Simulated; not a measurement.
**EuMn3 (AuCu3 type): the equilibrium volume**

Aim: the volume at which the pressure of EuMn3 (AuCu3 type) vanishes. The cell was built by placing the elements on the sites of a structure type; the runs don't test whether it is the stable form.

Computed with an electronic-structure code (DFT PBE+U (U_eff = 6 eV on Eu 4f), scalar-relativistic, plane waves, PAW, unless a step's input says otherwise).

2 further runs of the same task are left out: 2 that didn't finish. Runs told in other sessions of the task aren't counted.

### 1 The starting structure

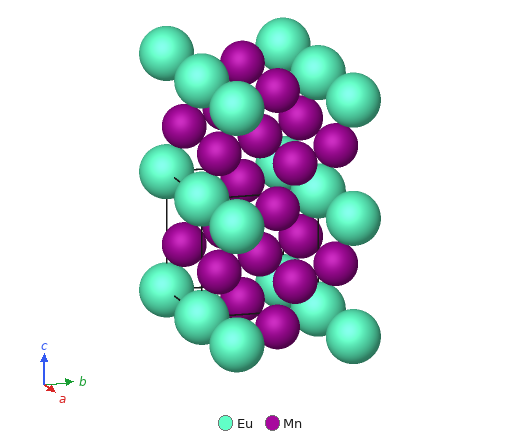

Start, viewed slightly off an axis; europium green, manganese purple. 2×1×2 cells are drawn. Atoms on the faces are drawn again on the opposite ones.

Coordinates:

```xyz
4
Lattice="4.1702 0.0000 0.0000 0.0000 4.1702 0.0000 0.0000 0.0000 4.1702" Properties=species:S:1:pos:R:3 pbc="T T T"
Eu    0.0000    0.0000    0.0000
Mn    0.0000    2.0851    2.0851
Mn    2.0851    2.0851    0.0000
Mn    2.0851    0.0000    2.0851
```

The moments start at Eu 7.00; Mn 3.50 μB.

### 2 The first run (PBE+U, 4×4×4 mesh)

Input file input.yaml:

```yaml
crystal:
  lattice:
    - [4.1701588501, 0.0, 0.0]
    - [0.0, 4.1701588501, 0.0]
    - [0.0, 0.0, 4.1701588501]
  atoms:
    - { symbol: Eu, position: [0.0, 0.0, 0.0], spin: 7.0 }
    - { symbol: Mn, position: [0.0, 0.5, 0.5], spin: 3.5 }
    - { symbol: Mn, position: [0.5, 0.5, 0.0], spin: 3.5 }
    - { symbol: Mn, position: [0.5, 0.0, 0.5], spin: 3.5 }
basis:
  ecutwfc: 420
  ecutrho_ratio: 4
kpoints:
  mp_grid: { grid: [4, 4, 4] }
hamiltonian:
  xc: pbe
  hubbard: { sites: [{ species: Eu, l: f, u_eff: 6.0 }] }
scf:
  occupations: { method: gaussian, width: 0.05 }
output:
  forces: true
  stress: true
  eigenvalues: true
  populations: true
  hubbard: { sites: [{ species: Eu, l: f }] }
magnetization:
  spin_polarized: true
```

On the command line:

```sh
> dft run input.yaml --threads 2 --pin off --max-ram 2662MiB --backend cpu --events-out ev --progress --plain --runs-dir out
```

Further steps of the session: A step to a new volume (PBE+U, 4×4×4 mesh); A step to a new volume (PBE+U, 4×4×4 mesh); The same volume on a finer mesh; A step to a new volume.

Q: Predict the outcome of this session. Wanted: volume; pressure; conventional cell; gap on the mesh; spin moments in spheres.

**Answer**, as computed:

```
               quantity                                                                      value
                 volume                                                             18.512 Å³/atom
               pressure                                                                  -0.03 GPa
      conventional cell  a = 4.199 Å, b = 4.199 Å, c = 4.199 Å, α = 90.00°, β = 90.00°, γ = 90.00°
        gap on the mesh                                                               none (metal)
spin moments in spheres                                                       Eu 6.84; Mn -3.54 μB
```

In words: Over the 5 runs shown the cell moved from 18.13 to 18.51 Å³/atom, a change of +2.1 %, where the pressure is zero within 0.03 GPa. With a Hubbard U or exact exchange the result depends on the state in which the open shell ends, and a lower one can't be excluded. Spin–orbit coupling is left out, though the cell holds Eu; it splits the 4f levels.

Timing: 5 timed runs behind this (PBE+U single point; inputs of 4 atoms) took 5.2 to 16 s of wall time each (median 13 s), on 2 threads of Arm Neoverse V2. The hosts were shared, so the times are rough. The program was a development build.
